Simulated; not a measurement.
# Calculations on CH7FOSi

**1. Relaxation**

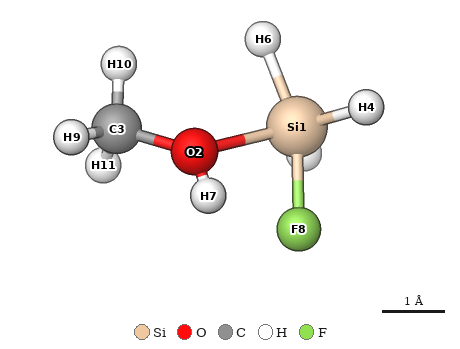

Starting structure of CH$_{7}$FOSi (started from a transition state, displaced along its imaginary mode). Style: ball-and-stick. Shown from a free direction.

The calculation used RKS PBE0-D4/def2-TZVP.

Input
```yaml
crystal:
  periodic: [false, false, false]
  atoms:
    - {symbol: Si, position_ang: [-0.716394, 0.420193, 1.133044]}
    - {symbol: O, position_ang: [0.731237, 0.156084, -0.128378]}
    - {symbol: C, position_ang: [0.642812, -0.767076, -1.229332]}
    - {symbol: H, position_ang: [-0.325265, 0.684165, 2.525012]}
    - {symbol: H, position_ang: [-2.022807, 0.744851, 0.553726]}
    - {symbol: H, position_ang: [-0.850668, -1.130857, 1.190378]}
    - {symbol: H, position_ang: [0.757949, 0.907080, -0.225736]}
    - {symbol: F, position_ang: [-0.087555, 1.996638, 0.644248]}
    - {symbol: H, position_ang: [1.639727, -0.887217, -1.634233]}
    - {symbol: H, position_ang: [0.281804, -1.732235, -0.852554]}
    - {symbol: H, position_ang: [-0.050840, -0.391624, -1.976175]}
basis:
  gaussian: {orbitals: def2-TZVP}
hamiltonian: {xc: pbe0, dispersion: d4}
relax: {f_tol: 0.005, max_steps: 200}
```

**Where does the relaxation end?**

The atom that moves furthest after the best rigid fit is H4 (1.70 Å). By element the largest moves are H 1.70 Å, O 0.76 Å, Si 0.54 Å, F 0.51 Å, C 0.35 Å. Near-neighbour distances that change, for instance: Si1–O2 1.938 → 2.958 Å, Si1–H7 2.063 → 2.972 Å, O2–H7 0.758 → 0.961 Å, Si1–F8 1.766 → 1.611 Å. Bonds break: Si1–O2 (1.94 → 2.96 Å). Bond angles that change, for instance: H6–Si1–F8 158.4° → 109.8°, H5–Si1–F8 90.6° → 109.4°, H4–Si1–H5 124.9° → 109.3°. After 31 accepted moves (34 points after the start) the energy has fallen by 68.4 kcal/mol. The largest force component goes from 24 to 0.0039 eV/Å. The line search rejected the trial steps at points 14, 15, 21 of the run, counted from 0.

History of the run:

```csv
step,"E − E(0), kcal/mol","largest force component, eV/Å",note
0,0.00,24.0400,
1,-48.21,0.8861,
2,-49.75,0.4668,
3,-50.61,0.6485,
4,-51.99,1.3300,
5,-54.41,0.8474,
6,-57.44,0.6190,
7,-60.43,0.8519,
8,-63.89,0.7511,
9,-66.55,0.3988,
10,-67.19,0.1278,
11,-67.28,0.1746,
13,-67.42,0.0810,
14,-67.36,0.4559,rejected
15,-67.25,0.3657,rejected
16,-67.49,0.0233,
18,-67.59,0.4749,
19,-67.79,0.2429,
20,-67.91,0.0955,
21,-67.74,0.5272,rejected
23,-68.13,0.1081,
24,-68.18,0.1994,
25,-68.25,0.2159,
26,-68.33,0.1378,
28,-68.40,0.0476,
29,-68.41,0.0189,
30,-68.42,0.0204,
31,-68.42,0.0396,
33,-68.42,0.0073,
34,-68.42,0.0039,
```

Final geometry:

```xyz
11

Si   -0.9362    0.6438    1.5748
O     1.0715   -0.5099   -0.2656
C     0.6256   -0.7665   -1.5791
H    -1.8885    1.3581    2.4632
H    -1.6713    0.0861    0.4179
H    -0.2133   -0.3911    2.3420
H     1.4135    0.3872   -0.2264
F     0.1008    1.7636    1.0599
H     1.4417   -0.7068   -2.3082
H     0.2301   -1.7824   -1.5915
H    -0.1739   -0.0821   -1.8869
```

The end point in the same view:

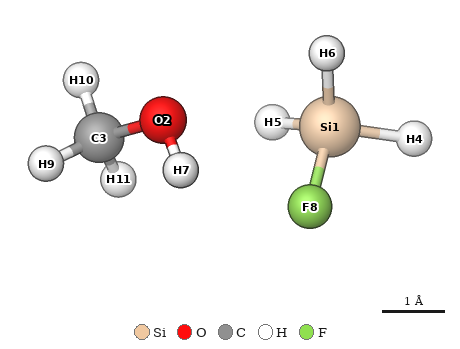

**2. Relaxation**

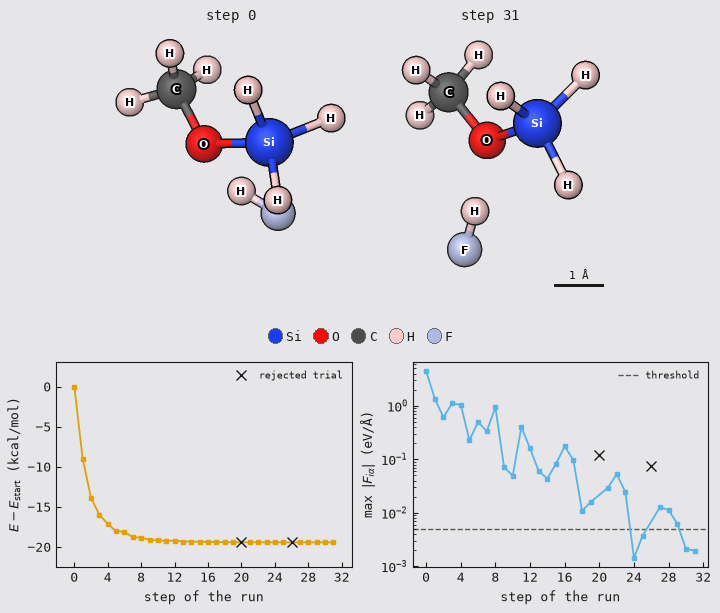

First and last geometry of a relaxation of CH7FOSi (started from a transition state, displaced along its imaginary mode), with the history of the run. The picture is a ball-and-stick view, seen from a free direction.

These are results of RKS PBE0-D4/def2-TZVP, not measurements. Settings: force threshold 0.005 eV/Å; at most 200 steps.

> Did the run converge, and what did it change?

It converged. The atom that moves furthest after the best rigid fit is the F atom (1.76 Å). Largest moves by element: F 1.76 Å, H 0.97 Å, O 0.51 Å, Si 0.49 Å, C 0.29 Å. Some distances before and after: F–Si 2.201 → 3.850 Å, H–Si 2.074 → 2.951 Å, H–O 1.451 → 1.641 Å, F–H 0.895 → 0.943 Å. Among the angles between lasting bonds that change: O–Si–H 96.9° → 109.7°, O–Si–H 115.0° → 105.7°, O–Si–H 117.6° → 109.7°. After 29 accepted moves (31 points after the start) the energy has fallen by 19.4 kcal/mol. Largest force component: 4.5 eV/Å at the start, 0.002 eV/Å at the end. The line search rejected the trial steps at points 20, 26 of the run, counted from 0. The forces were under the threshold at step 24 (counted from 0), but the run went on from there.

```json
{"step": "0", "E − E(0), kcal/mol": "0.00", "largest force component, eV/Å": "4.4630", "note": ""}
{"step": "1", "E − E(0), kcal/mol": "-8.96", "largest force component, eV/Å": "1.3690", "note": ""}
{"step": "2", "E − E(0), kcal/mol": "-13.88", "largest force component, eV/Å": "0.6122", "note": ""}
{"step": "3", "E − E(0), kcal/mol": "-15.96", "largest force component, eV/Å": "1.1070", "note": ""}
{"step": "4", "E − E(0), kcal/mol": "-17.12", "largest force component, eV/Å": "1.0490", "note": ""}
{"step": "5", "E − E(0), kcal/mol": "-18.04", "largest force component, eV/Å": "0.2285", "note": ""}
{"step": "6", "E − E(0), kcal/mol": "-18.09", "largest force component, eV/Å": "0.4978", "note": ""}
{"step": "7", "E − E(0), kcal/mol": "-18.80", "largest force component, eV/Å": "0.3363", "note": ""}
{"step": "8", "E − E(0), kcal/mol": "-18.83", "largest force component, eV/Å": "0.9426", "note": ""}
{"step": "9", "E − E(0), kcal/mol": "-19.10", "largest force component, eV/Å": "0.0711", "note": ""}
{"step": "10", "E − E(0), kcal/mol": "-19.17", "largest force component, eV/Å": "0.0496", "note": ""}
{"step": "11", "E − E(0), kcal/mol": "-19.21", "largest force component, eV/Å": "0.4029", "note": ""}
{"step": "12", "E − E(0), kcal/mol": "-19.22", "largest force component, eV/Å": "0.1606", "note": ""}
{"step": "13", "E − E(0), kcal/mol": "-19.32", "largest force component, eV/Å": "0.0598", "note": ""}
{"step": "14", "E − E(0), kcal/mol": "-19.33", "largest force component, eV/Å": "0.0438", "note": ""}
{"step": "16", "E − E(0), kcal/mol": "-19.36", "largest force component, eV/Å": "0.1755", "note": ""}
{"step": "17", "E − E(0), kcal/mol": "-19.39", "largest force component, eV/Å": "0.0974", "note": ""}
{"step": "18", "E − E(0), kcal/mol": "-19.40", "largest force component, eV/Å": "0.0109", "note": ""}
{"step": "19", "E − E(0), kcal/mol": "-19.41", "largest force component, eV/Å": "0.0159", "note": ""}
{"step": "20", "E − E(0), kcal/mol": "-19.40", "largest force component, eV/Å": "0.1232", "note": "rejected"}
{"step": "21", "E − E(0), kcal/mol": "-19.42", "largest force component, eV/Å": "0.0296", "note": ""}
{"step": "22", "E − E(0), kcal/mol": "-19.42", "largest force component, eV/Å": "0.0529", "note": ""}
{"step": "23", "E − E(0), kcal/mol": "-19.42", "largest force component, eV/Å": "0.0249", "note": ""}
{"step": "24", "E − E(0), kcal/mol": "-19.42", "largest force component, eV/Å": "0.0014", "note": ""}
{"step": "25", "E − E(0), kcal/mol": "-19.42", "largest force component, eV/Å": "0.0038", "note": ""}
{"step": "27", "E − E(0), kcal/mol": "-19.43", "largest force component, eV/Å": "0.0128", "note": ""}
{"step": "28", "E − E(0), kcal/mol": "-19.43", "largest force component, eV/Å": "0.0113", "note": ""}
{"step": "29", "E − E(0), kcal/mol": "-19.43", "largest force component, eV/Å": "0.0063", "note": ""}
{"step": "30", "E − E(0), kcal/mol": "-19.43", "largest force component, eV/Å": "0.0021", "note": ""}
{"step": "31", "E − E(0), kcal/mol": "-19.43", "largest force component, eV/Å": "0.0020", "note": ""}
```

**3. Reaction**

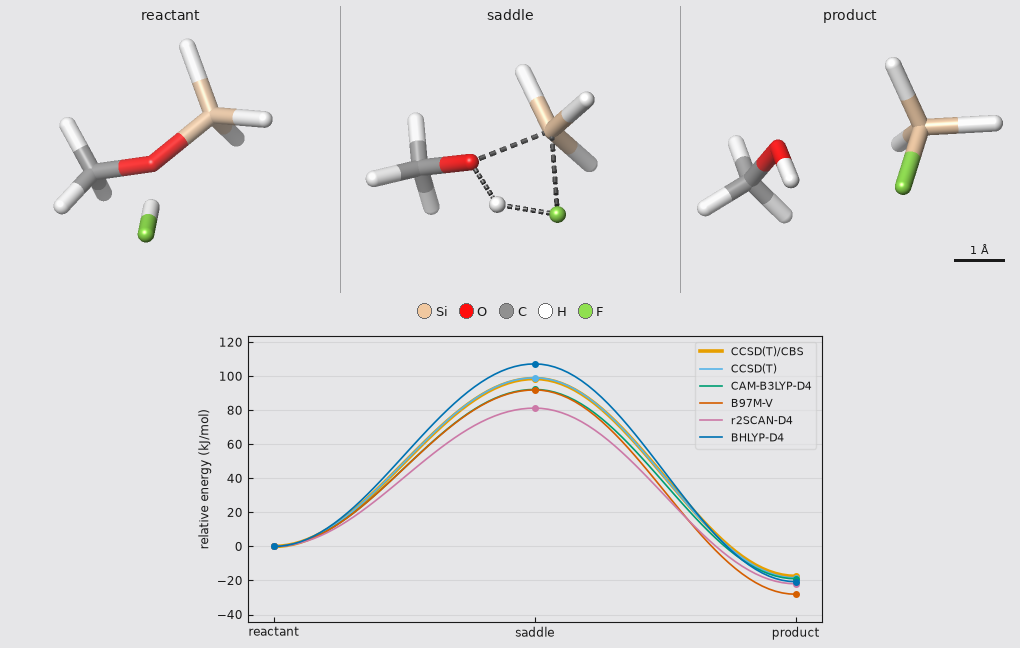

A reaction step of CH7FOSi, with its energy diagram. Style: stick. Shown at a tilt. Dashed sticks mark bonds that form or break.

Stationary points at PBE0-D4/def2-TZVP, single-point energies with CCSD(T)/CBS, CCSD(T), CAM-B3LYP-D4, B97M-V, r2SCAN-D4, BHLYP-D4 (def2-TZVPP where no basis is named). The energies are electronic, without zero-point or thermal terms, and both ends are the minima reached downhill from the saddle, with any fragments still in contact. CCSD(T)/CBS stands for a frozen-core estimate: MP2 correlation extrapolated from def2-TZVPP and def2-QZVPP, CCSD(T) minus MP2 from the smaller set.

Q: Describe the step and its energetics.

A: Counted by bonded pieces, the reactant holds CH₆OSi + HF and the product holds CH₄O + SiH₃F. From the reactant over the saddle to the product, bonds form: F–Si (3.85 → 1.98 → 1.61 Å), H–O (1.64 → 1.10 → 0.96 Å). Bonds break: O–Si (1.66 → 1.80 → 2.96 Å), F–H (0.94 → 1.26 → 2.30 Å). The saddle has one imaginary mode, 591i cm⁻¹. With CCSD(T)/CBS the barrier is 98.6 kJ/mol from the reactant and 116.2 kJ/mol from the product, and the product lies 17.6 kJ/mol below the reactant.

```
       level  barrier from the reactant (kJ/mol)  barrier from the product (kJ/mol)  the product less the reactant (kJ/mol)
 CCSD(T)/CBS                                98.6                              116.2                                   −17.6
     CCSD(T)                                99.1                              117.5                                   −18.4
CAM-B3LYP-D4                                92.2                              111.2                                   −19.0
      B97M-V                                92.0                              120.0                                   −28.1
   r2SCAN-D4                                81.3                              103.2                                   −21.9
    BHLYP-D4                               107.2                              128.0                                   −20.7
```

Against CCSD(T)/CBS, CCSD(T) comes closest on the barrier from the reactant (+0.4 kJ/mol) and r2SCAN-D4 misses most (−17.4 kJ/mol).

**4. Reaction**

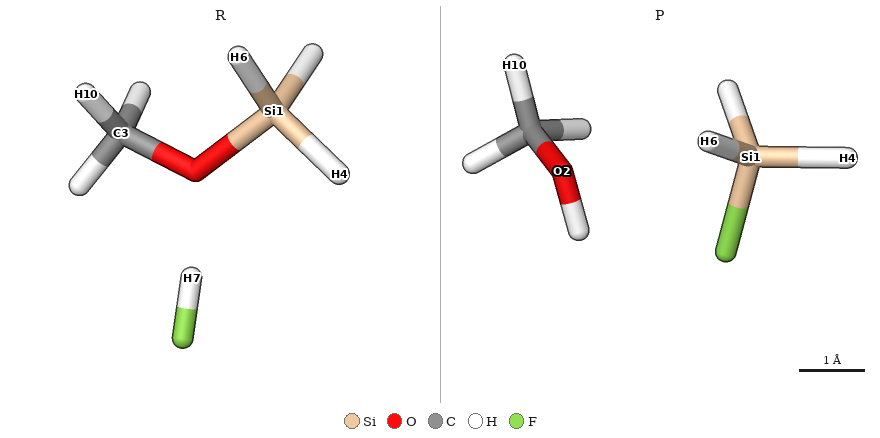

Reactant (R) and product (P) of one elementary step of CH₇FOSi. The picture is a stick view, seen at a tilt.

Stationary points at PBE0-D4/def2-TZVP, single-point energies with wB97X-V (def2-TZVPP where no basis is named). The energies are electronic, without zero-point or thermal terms, and both ends are the minima reached downhill from the saddle, with any fragments still in contact.

R:
```xyz
11

Si   -1.0400   -0.1245    1.0892
O     0.1803    0.2073    0.0143
C     0.4076   -0.5982   -1.1325
H    -0.9523    0.9223    2.1285
H    -2.3494   -0.0843    0.3873
H    -0.8442   -1.4803    1.6654
H     1.2548    1.4445    0.0983
F     1.9140    2.1171    0.0552
H     1.2581   -0.1817   -1.6719
H     0.6385   -1.6280   -0.8443
H    -0.4673   -0.5943   -1.7894
```

P:
```xyz
11

Si   -0.9429    0.6398    1.5724
O     1.0756   -0.5022   -0.2633
C     0.6333   -0.7649   -1.5768
H    -1.9017    1.3486    2.4582
H    -1.6724    0.0742    0.4158
H    -0.2130   -0.3880    2.3425
H     1.4108    0.3975   -0.2256
F     0.0860    1.7665    1.0563
H     1.4498   -0.7005   -2.3051
H     0.2456   -1.7838   -1.5876
H    -0.1711   -0.0873   -1.8869
```

**Predict the saddle point between them and the barrier.**

Counted by bonded pieces, R holds CH₆OSi + HF and P holds CH₄O + SiH₃F. From R over the saddle to P, bonds form: Si1–F8 (3.85 → 1.98 → 1.61 Å), O2–H7 (1.64 → 1.10 → 0.96 Å). Bonds break: Si1–O2 (1.66 → 1.80 → 2.96 Å), H7–F8 (0.94 → 1.26 → 2.30 Å). The saddle has one imaginary mode, 591i cm⁻¹. With wB97X-V the barrier is 0.94 eV from R and 1.17 eV from P, and P lies 0.23 eV below R.

Saddle geometry:

```xyz
11

Si   -0.6788    0.2892    1.0957
O     0.6826    0.0750   -0.0661
C     0.6251   -0.7837   -1.1984
H    -0.2989    0.6735    2.4697
H    -1.9741    0.7414    0.5384
H    -0.8884   -1.2008    1.2024
H     0.6604    1.1748   -0.1320
F     0.0284    2.0505    0.5198
H     1.6293   -0.8795   -1.6090
H     0.2673   -1.7580   -0.8658
H    -0.0529   -0.3826   -1.9547
```

The saddle point in the same view, with dashed sticks for the bonds that form or break:

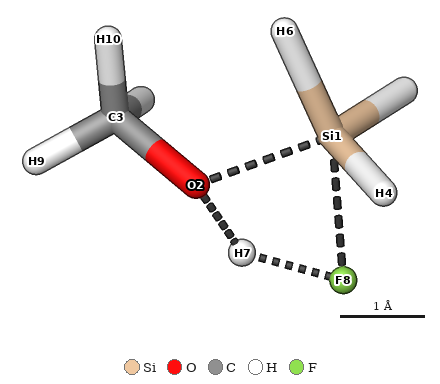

Run times: 23 of the runs behind this (inputs of 11 atoms) took 1.3 to 67 s of wall time each (median 3 s), on 4 threads (processor not recorded). Of these: BHLYP-D4/def2-TZVPP (3 runs), 1.3 to 1.4 s each; CAM-B3LYP-D4/def2-TZVPP (3 runs), 1.5 to 1.6 s each; wB97X-V/def2-TZVPP (3 runs), 3 to 3.2 s each; B97M-V/def2-TZVPP (3 runs), 3 to 3.5 s each; PBE0-D4/def2-TZVP (2 runs), 41 to 46 s each; PBE0-D4/def2-TZVP vibrational analysis (3 runs), 59 to 67 s each. This isn't a like-for-like benchmark. The program was a development build.
